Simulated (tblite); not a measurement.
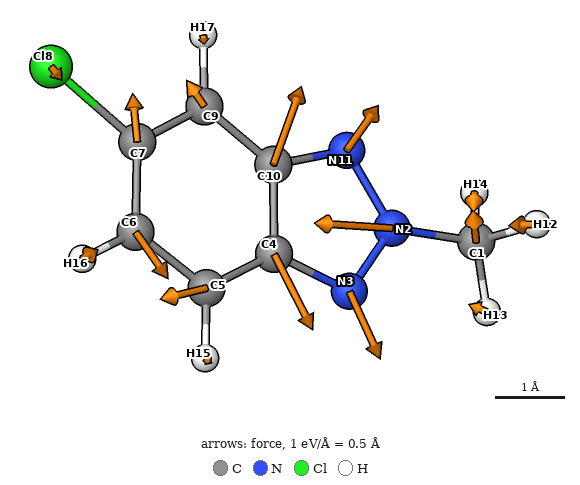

Starting geometry of C₇H₆ClN₃ with the computed forces as orange arrows. The picture is a ball-and-stick view, seen at a tilt.

The calculation used GFN2-xTB geometry optimisation, gas phase (tblite 0.8.0). 

What follows when this structure is relaxed?

Answer. It isn't relaxed: the largest force vector, on C10, is 2.82 eV/Å. The final displacements follow the starting forces only in part (cosine between the two patterns 0.49). The largest move after the best rigid fit is that of H13, 0.20 Å. By element the largest moves are H 0.20 Å, C 0.11 Å, Cl 0.09 Å, N 0.07 Å. Among the contacts that change: C4–C10 1.359 → 1.431 Å, C1–N2 1.467 → 1.431 Å, C1–H12 1.127 → 1.092 Å, C5–C6 1.401 → 1.368 Å. Bond angles that change, for instance: N3–N2–N11 108.6° → 117.2°, N2–N3–C4 109.2° → 104.2°, C6–C5–H15 117.0° → 122.0°. Over 26 geometry steps the energy falls by 58.2 kJ/mol.

Run time: the GFN2-xTB geometry optimisation behind this (17 atoms in its input) needed 0.19 s on one thread of Arm Neoverse V2, with a peak memory of 0.18 GiB. The host was shared with other jobs.
